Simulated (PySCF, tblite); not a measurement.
# C5H10GaN: geometry, infrared bands and NMR shifts

What infrared bands and NMR shifts should C5H10GaN (`C#[C][Ga@H-]([NH3+])[C](=C)C`) show?

The runs use tblite 0.8.0 and PySCF 2.14.0, with density-fitted response routines of our own; the level of theory stands in each step. All values are computed, except where a source is named. Atoms are numbered from 0 throughout.

## (1) The starting structure

17 atoms, charge 0, multiplicity 1; geometry from: force field or distance geometry start.

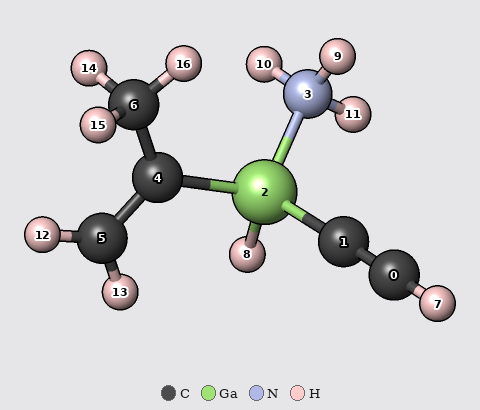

The starting geometry (carbon dark grey, gallium green, nitrogen light blue, hydrogen pink), atoms numbered.

## (2) Geometry optimisation with GFN2-xTB

The job: settings as JSON, then the geometry in Å.

```
{"job": {"kind": "relax", "xc": "GFN2-xTB", "basis": "xTB"}, "charge": 0, "multiplicity": 1}
C      2.241700     1.237800     2.298300
C      1.634900     0.539700     1.481900
Ga     0.697300    -0.617100     0.231100
N      1.648000    -0.732600    -1.405700
C     -1.173900    -0.027200     0.027200
C     -2.091100    -0.597600     0.826100
C     -1.643200     0.981900    -0.942800
H      2.755500     1.855100     3.003100
H      0.625300    -2.129000     0.834900
H      2.019300     0.154000    -1.754700
H      1.124300    -1.310500    -2.118800
H      2.493800    -1.346900    -1.181100
H     -3.132600    -0.316900     0.775700
H     -1.735700    -1.346500     1.542100
H     -2.179200     0.438500    -1.761900
H     -2.425700     1.643400    -0.456900
H     -0.865800     1.585900    -1.408300
```

Run with:

```
$ OMP_NUM_THREADS=1 python probes_run.py task.json out
```

This one command runs all jobs of the session in turn.

Output:

```text
step      E/eV     max force
  0    -537.63216    2.733
  1    -537.82081    5.634
  2    -537.96229    2.357
  3    -538.07342    0.966
  4    -538.12753    0.624
  5    -538.17283    0.802
  6    -538.19470    0.443
  7    -538.21090    0.304
  8    -538.22431    0.329
  9    -538.23531    0.271
 10    -538.24186    0.185
 11    -538.24605    0.158
 12    -538.24952    0.137
 13    -538.25169    0.145
 14    -538.25315    0.142
 15    -538.25459    0.099
 16    -538.25617    0.120
 17    -538.25784    0.112
 18    -538.25929    0.137
 19    -538.26033    0.120
 20    -538.26116    0.080
 21    -538.26198    0.084
 22    -538.26306    0.137
 23    -538.26483    0.192
 24    -538.26777    0.223
 25    -538.27181    0.203
 26    -538.27590    0.201
 27    -538.27878    0.107
 28    -538.28039    0.118
 29    -538.28186    0.109
 30    -538.28353    0.149
 31    -538.28501    0.127
 32    -538.28632    0.092
 33    -538.28782    0.110
 34    -538.28987    0.169
 35    -538.29250    0.215
 36    -538.29530    0.179
 37    -538.29790    0.137
 38    -538.30045    0.139
 39    -538.30344    0.182
 40    -538.30684    0.217
 41    -538.30923    0.128
 42    -538.30858    0.236
 43    -538.31244    0.115
 44    -538.31337    0.075
 45    -538.31496    0.092
 46    -538.31607    0.100
 47    -538.31773    0.153
 48    -538.31976    0.166
 49    -538.32274    0.129
 50    -538.32600    0.135
 51    -538.32855    0.117
 52    -538.32872    0.222
 53    -538.33089    0.343
 54    -538.33165    0.367
 55    -538.33307    0.066
 56    -538.33383    0.100
 57    -538.33464    0.152
 58    -538.33541    0.115
 59    -538.33657    0.082
 60    -538.33796    0.101
 61    -538.33920    0.116
 62    -538.33994    0.121
 63    -538.34045    0.090
 64    -538.34083    0.076
 65    -538.34103    0.049
 66    -538.34124    0.035
 67    -538.34149    0.042
 68    -538.34188    0.055
 69    -538.34231    0.055
 70    -538.34289    0.078
 71    -538.34346    0.111
 72    -538.34400    0.102
 73    -538.34445    0.059
 74    -538.34487    0.050
 75    -538.34530    0.092
 76    -538.34576    0.109
 77    -538.34622    0.078
 78    -538.34664    0.049
 79    -538.34709    0.061
 80    -538.34771    0.111
 81    -538.34864    0.152
 82    -538.34983    0.145
 83    -538.35100    0.088
 84    -538.35193    0.081
 85    -538.35264    0.142
 86    -538.35322    0.146
 87    -538.35403    0.147
 88    -538.35465    0.073
 89    -538.35503    0.034
 90    -538.35517    0.046
 91    -538.35545    0.044
 92    -538.35569    0.033
 93    -538.35589    0.032
 94    -538.35605    0.032
 95    -538.35624    0.036
 96    -538.35652    0.038
 97    -538.35701    0.046
 98    -538.35778    0.049
 99    -538.35844    0.043
100    -538.35882    0.035
101    -538.35906    0.031
102    -538.35924    0.039
103    -538.35943    0.040
104    -538.35967    0.036
105    -538.35995    0.044
106    -538.36029    0.089
107    -538.36078    0.118
108    -538.36140    0.101
109    -538.36186    0.047
110    -538.36217    0.041
111    -538.36242    0.067
112    -538.36266    0.069
113    -538.36286    0.058
114    -538.36302    0.031
115    -538.36312    0.028
116    -538.36325    0.032
117    -538.36343    0.039
118    -538.36359    0.041
119    -538.36381    0.036
120    -538.36416    0.047
121    -538.36470    0.050
122    -538.36534    0.055
123    -538.36585    0.050
124    -538.36626    0.045
125    -538.36664    0.046
126    -538.36705    0.040
127    -538.36736    0.136
128    -538.36797    0.062
129    -538.36867    0.043
130    -538.36942    0.057
131    -538.37003    0.065
132    -538.37094    0.056
133    -538.37147    0.068
134    -538.37162    0.083
135    -538.37207    0.082
136    -538.37228    0.040
137    -538.37246    0.029
138    -538.37282    0.034
139    -538.37303    0.042
140    -538.37318    0.029
141    -538.37339    0.036
142    -538.37364    0.084
143    -538.37388    0.069
144    -538.37408    0.057
145    -538.37422    0.034
146    -538.37435    0.027
147    -538.37443    0.017
148    -538.37446    0.013
149    -538.37449    0.010
```

Relaxation path: (not every step is listed)

```
step  energy from step 0 (eV)  largest force (eV/Å)
   0                   0.0000                2.7331
   1                  -0.1887                5.6341
   2                  -0.3301                2.3565
   3                  -0.4413                0.9657
   4                  -0.4954                0.6244
   5                  -0.5407                0.8016
   6                  -0.5625                0.4434
   7                  -0.5787                0.3037
   8                  -0.5921                0.3289
  21                  -0.6298                0.0844
  34                  -0.6577                0.1692
  47                  -0.6856                0.1526
  60                  -0.7058                0.1006
  73                  -0.7123                0.0589
  86                  -0.7211                0.1464
  99                  -0.7263                0.0435
 112                  -0.7305                0.0693
 125                  -0.7345                0.0463
 138                  -0.7407                0.0336
 144                  -0.7419                0.0568
 145                  -0.7421                0.0340
 146                  -0.7422                0.0266
 147                  -0.7423                0.0171
 148                  -0.7423                0.0130
 149                  -0.7423                0.0098
```

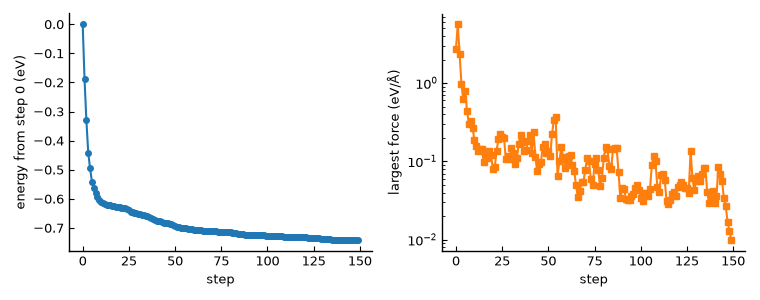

Energy and force, step by step.

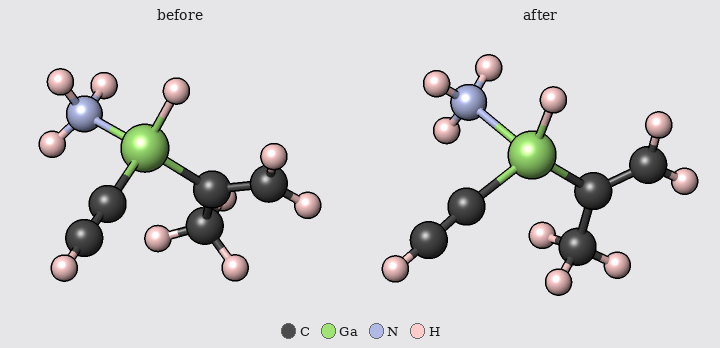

The geometry before (left) and after (right).

Distances of close pairs at the start and the end, largest changes first:

```
  bond  before (Å)  after (Å)  change (Å)
Ga2–N3       1.896      2.204      +0.307
Ga2–H8       1.630      1.561      -0.069
N3–H11       1.069      1.019      -0.050
C6–H15       1.134      1.091      -0.043
N3–H10       1.057      1.018      -0.039
Ga2–C4       1.973      2.010      +0.037
 C4–C6       1.476      1.503      +0.027
C6–H14       1.120      1.093      -0.026
```

The final coordinates are the input of the step that follows.

## (3) Infrared spectrum with GFN2-xTB

The job: settings as JSON, then the geometry in Å.

```
{"job": {"kind": "ir", "xc": "GFN2-xTB", "basis": "xTB"}, "charge": 0, "multiplicity": 1}
C      2.594918     1.547479     1.627855
C      1.826617     0.707737     1.220231
Ga     0.500599    -0.637233     0.673450
N      1.545580    -1.089686    -1.213346
C     -1.341021    -0.061630     0.111194
C     -2.332627    -0.935644     0.253358
C     -1.582358     1.325244    -0.415713
H      3.278444     2.275959     1.970205
H      0.652631    -2.057470     1.302034
H      1.617383    -0.255160    -1.792671
H      1.119839    -1.830887    -1.766011
H      2.491680    -1.375643    -0.965572
H     -3.362944    -0.717730    -0.004058
H     -2.138941    -1.928991     0.643502
H     -1.095528     1.446254    -1.387040
H     -2.644899     1.542866    -0.529829
H     -1.136372     2.056565     0.262501
```

Output:

```text
mode    cm-1     km/mol
  1      26.4      1.59
  2      52.7      0.46
  3      67.7      6.36
  4      74.0      7.11
  5     102.2      0.46
  6     107.3      0.04
  7     149.4      1.36
  8     192.4     10.97
  9     227.2     13.65
 10     266.1     27.33
 11     279.0      4.41
 12     297.2     27.75
 13     370.9     83.39
 14     397.5     38.77
 15     435.1     63.06
 16     518.2     35.08
 17     537.2    175.45
 18     588.0    297.92
 19     677.9     47.99
 20     678.8     33.90
 21     687.5      5.50
 22     892.0     29.25
 23     948.7      5.60
 24     996.6      7.71
 25    1029.9      1.50
 26    1179.7      7.00
 27    1209.4    245.04
 28    1389.4      1.60
 29    1406.6      2.05
 30    1472.4      4.93
 31    1479.9      5.84
 32    1486.0     29.76
 33    1492.7     38.96
 34    1638.7    255.31
 35    1670.8    237.99
 36    2136.7     23.17
 37    2951.5     43.03
 38    2970.9     19.65
 39    2988.2     52.21
 40    3001.8     43.12
 41    3021.2    119.79
 42    3307.2     14.41
 43    3351.2     39.25
 44    3365.6     10.19
 45    3377.4      8.07
```

The strongest bands and the atoms that carry them (share of the mass-weighted mode):

```
cm⁻¹  km/mol                                 atoms
 371    83.4            H9 31 %, H10 19 %, N3 11 %
 435    63.1            C0 30 %, C1 27 %, Ga2 21 %
 537   175.4                               H8 76 %
 588   297.9                               H8 88 %
1209   245.0  H11 28 %, H9 28 %, H10 28 %, N3 16 %
1639   255.3             H8 58 %, C4 18 %, C5 18 %
1671   238.0             H8 40 %, C4 31 %, C5 25 %
3021   119.8                    H12 65 %, H13 24 %
```

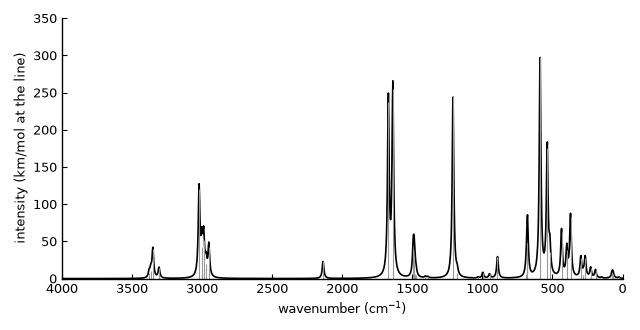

The infrared spectrum from these modes, unscaled. Lines are broadened to a width of 14 cm⁻¹ (Lorentzian).

## (4) Shielding tensors: PBE0/pcSseg-1

Same as in step 3 but for these lines:

```diff
@@ -1,2 +1,2 @@
-{"job": {"kind": "ir", "xc": "GFN2-xTB", "basis": "xTB"}, "charge": 0, "multiplicity": 1}
+{"job": {"kind": "nmr", "xc": "PBE0", "basis": "pcSseg-1"}, "charge": 0, "multiplicity": 1}
 C      2.594918     1.547479     1.627855
```

Level: GIAO PBE0/pcSseg-1 NMR shielding, non-relativistic, gas phase.

Output:

```text
coarse grid: 63160 points
cycle   1  E = -2175.1621837641  dE = -6.965e-02  |g| = 1.067e+00  |ddm| = 3.844e+00
cycle   2  E = -2175.1071804297  dE =  5.500e-02  |g| = 1.227e+00  |ddm| = 1.549e+00
cycle   3  E = -2175.2942360974  dE = -1.871e-01  |g| = 1.177e-01  |ddm| = 9.188e-01
cycle   4  E = -2175.2949006993  dE = -6.646e-04  |g| = 8.901e-02  |ddm| = 1.262e-01
cycle   5  E = -2175.2968081958  dE = -1.907e-03  |g| = 1.996e-02  |ddm| = 7.057e-02
cycle   6  E = -2175.2969007248  dE = -9.253e-05  |g| = 4.119e-03  |ddm| = 1.815e-02
cycle   7  E = -2175.2969044283  dE = -3.704e-06  |g| = 1.797e-03  |ddm| = 4.551e-03
final grid: 134048 points
cycle   8  E = -2175.2968455139  dE =  1.793e-06  |g| = 3.228e-03  |ddm| = 4.506e-03
cycle   9  E = -2175.2968392204  dE =  6.294e-06  |g| = 5.895e-03  |ddm| = 7.180e-03
cycle  10  E = -2175.2968482120  dE = -8.992e-06  |g| = 1.345e-04  |ddm| = 4.612e-03
cycle  11  E = -2175.2968482159  dE = -3.862e-09  |g| = 5.681e-05  |ddm| = 1.422e-04
cycle  12  E = -2175.2968482167  dE = -7.612e-10  |g| = 9.514e-06  |ddm| = 4.222e-05
converged SCF energy = -2175.2968482167

GIAO shielding tensors (ppm)
atom      isotropic    diamagn.    paramagn.     s11        s22        s33       span
  0 C       85.097     261.435    -176.338     -1.511     -0.032    256.834    258.344
  1 C       86.527     264.339    -177.812    -16.130    -14.286    289.997    306.126
  2 Ga    1512.465    2637.976   -1125.511   1394.662   1521.570   1621.164    226.502
  3 N      234.638     316.847     -82.209    224.285    230.713    248.916     24.631
  4 C       22.028     263.309    -241.281    -92.445    -15.100    173.630    266.076
  5 C       52.224     253.432    -201.209    -62.414     79.073    140.013    202.427
  6 C      157.058     246.878     -89.820    141.957    145.336    183.881     41.924
  7 H       30.055      33.645      -3.590     24.527     24.754     40.884     16.357
  8 H       27.211      29.085      -1.874     21.494     22.227     37.912     16.417
  9 H       29.665      30.745      -1.080     23.681     26.542     38.773     15.092
 10 H       30.073      29.823       0.250     23.674     25.652     40.892     17.218
 11 H       29.706      28.641       1.065     23.420     26.249     39.448     16.028
 12 H       25.496      30.585      -5.089     22.175     25.115     29.199      7.024
 13 H       26.001      31.709      -5.708     22.579     23.623     31.800      9.221
 14 H       29.656      30.842      -1.186     25.653     29.068     34.247      8.594
 15 H       29.705      29.831      -0.126     26.144     27.899     35.072      8.928
 16 H       29.066      30.126      -1.060     24.308     29.563     33.327      9.019
```

Run time: 75 s. Hardware: 1 thread of Arm Neoverse N1, shared host; peak memory 0.99 GiB.

The references, computed at this level on geometries of the same kind, shield at (ppm): ¹H TMS 31.72, ¹³C TMS 186.9, ¹⁵N NH3 267.7. Their shielding less the atom's gives the shift. The references are single molecules in the gas phase, so shifts against H2O, NH3, PH3, H3PO4 or CFCl3 are not on the usual liquid scales and can be off by tens of ppm. Atoms listed in one row are averaged.

| atoms | environment | σ (ppm) | δ (ppm) |
| --- | --- | --- | --- |
| C4 | fully substituted alkene carbon | 22.0 | 164.9 |
| C5 | terminal =CH2 carbon | 52.2 | 134.7 |
| C0 | terminal alkyne carbon | 85.1 | 101.8 |
| C1 | alkyne carbon | 86.5 | 100.4 |
| C6 | allylic methyl carbon | 157.1 | 29.9 |
| H12 | hydrogen on a terminal =CH2 carbon | 25.50 | 6.22 |
| H13 | hydrogen on a terminal =CH2 carbon | 26.00 | 5.72 |
| H8 | hydrogen on a Ga bonded to 2 C, N | 27.21 | 4.51 |
| H14, H15, H16 | hydrogen on an allylic methyl carbon | 29.48 | 2.24 |
| H9, H10, H11 | hydrogen on a donor nitrogen of a Lewis adduct | 29.81 | 1.90 |
| H7 | hydrogen on a terminal alkyne carbon | 30.06 | 1.66 |
| Ga2 | Ga bonded to 2 C, N, H | 1512 | – |
| N3 | donor nitrogen of a Lewis adduct | 234.6 | 33.1 |

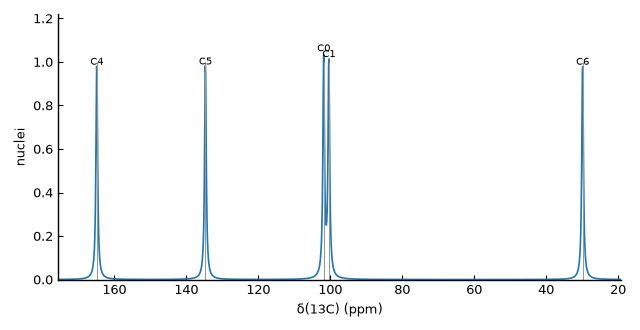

¹³C lines at the computed shifts, without couplings. Lines are broadened to a width of 0.54 ppm (Lorentzian).

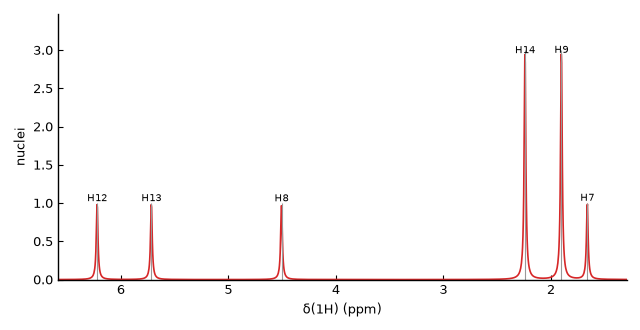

¹H lines at the computed shifts, without couplings. Lines are broadened to a width of 0.02 ppm (Lorentzian).

Charges from the same density, by scheme (e):

```
atoms  Mulliken    IAO  Hirshfeld  ESP fit
   C0     -0.29  -0.24      -0.14    -0.37
   C1     -0.23  -0.31      -0.22    -0.29
  Ga2      0.88   0.54       0.35     0.59
   N3     -0.49  -0.59      -0.17    -0.73
   C4     -0.70  -0.23      -0.11     0.11
   C5     -0.12  -0.31      -0.12    -0.61
   C6     -0.17  -0.41      -0.13    -0.41
```

Mulliken charges:

C0 -0.29; C1 -0.23; Ga2 0.88; N3 -0.49; C4 -0.70; C5 -0.12; C6 -0.17; H7 0.05; H8 -0.13; H9 0.22; H10 0.22; H11 0.23; H12 0.09; H13 0.11; H14 0.11; H15 0.10; H16 0.13

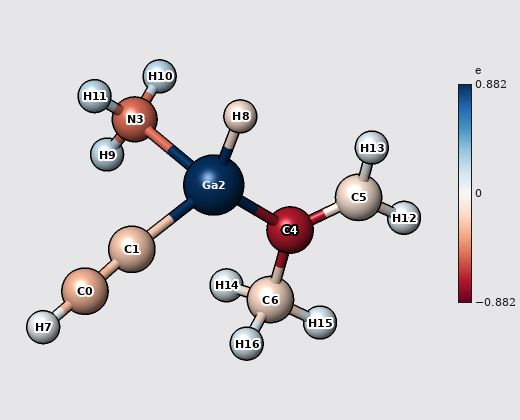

Mulliken charges, as colours on the atoms.

Mayer bond orders: C0–C1 2.66, C1–Ga2 0.71, Ga2–N3 0.30, Ga2–C4 0.71, C4–C5 1.98, C4–C6 1.04.

Orbitals, density, ELF and potential are computed afterwards from the orbital file.

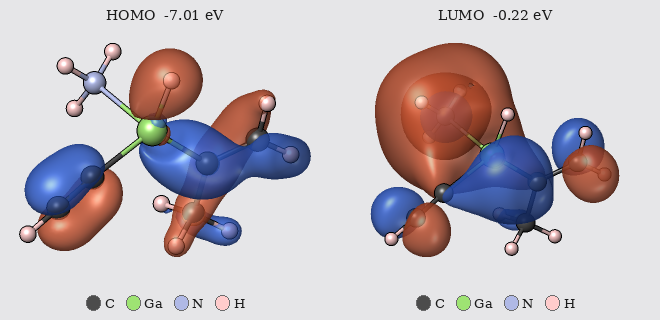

Frontier orbitals at PBE0/pcSseg-1; each surface holds 70 % of the orbital's density, blue and red mark the sign.

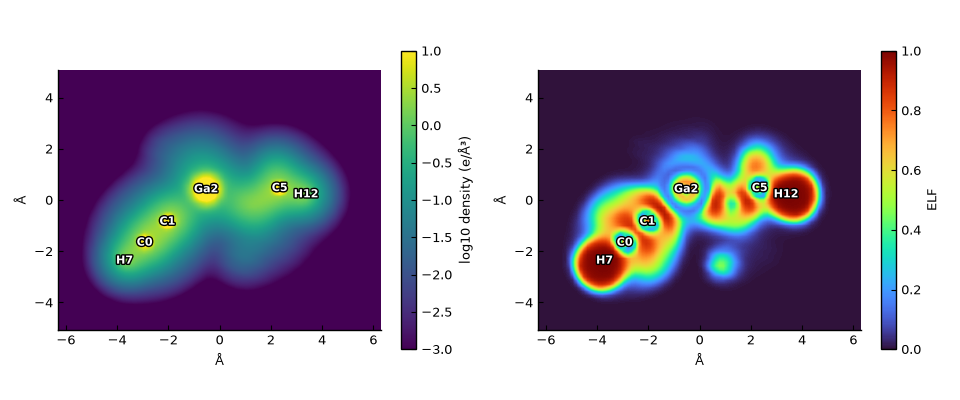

Density (left) and ELF (right) in a plane through or near 6 of the atoms.

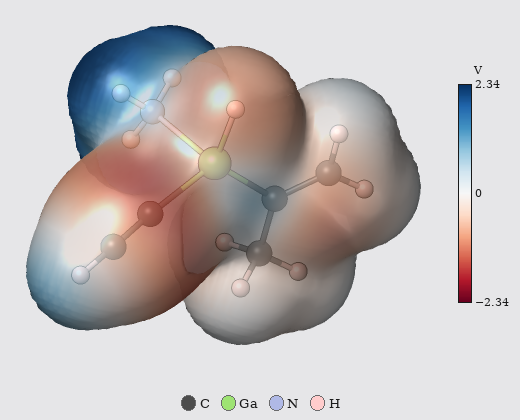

Electrostatic potential on the surface of density 0.002 e/bohr³; red is low, blue high. It runs from -1.32 V near C1 to 2.34 V near H10.

## (5) Results

| quantity | value |
| --- | --- |
| strongest single infrared mode (GFN2-xTB) | 588 cm⁻¹, 298 km/mol |
| zero-point energy (GFN2-xTB) | 79.3 kcal/mol |
| ¹³C shifts against TMS (PBE0/pcSseg-1) | 164.9, 134.7, 101.8, 100.4, 29.9 ppm |
| ¹H shifts against TMS (PBE0/pcSseg-1, means over atoms taken as alike) | 6.22, 5.72, 4.51, 2.24, 1.90, 1.66 ppm |
| ¹⁵N shifts against NH3 (PBE0/pcSseg-1) | 33.1 ppm |
| shieldings of Ga (PBE0/pcSseg-1) | Ga2 1512.5 ppm |
| surface potential, least and greatest | -1.32 V and 2.34 V |

What this shows: The optimisation took 149 steps and gained 0.742 eV; among the close pairs (by a distance rule), Ga2–N3 changed most, from 1.896 to 2.204 Å. All 45 modes are real, so the xTB geometry is a minimum. The strongest single mode, at 588 cm⁻¹, moves mainly H8. GFN2-xTB is a fitted tight-binding method: band positions and strengths are rough. Its intensities can rank the bands wrongly. The most deshielded carbon is C4 (fully substituted alkene carbon), at 164.9 ppm: the olefinic region. At PBE0/pcSseg-1: The widest tensor belongs to C1: span 306 ppm, with a paramagnetic part of -178 ppm. Spin-orbit coupling is left out, which matters for shieldings and couplings at and beside the heavy atoms.
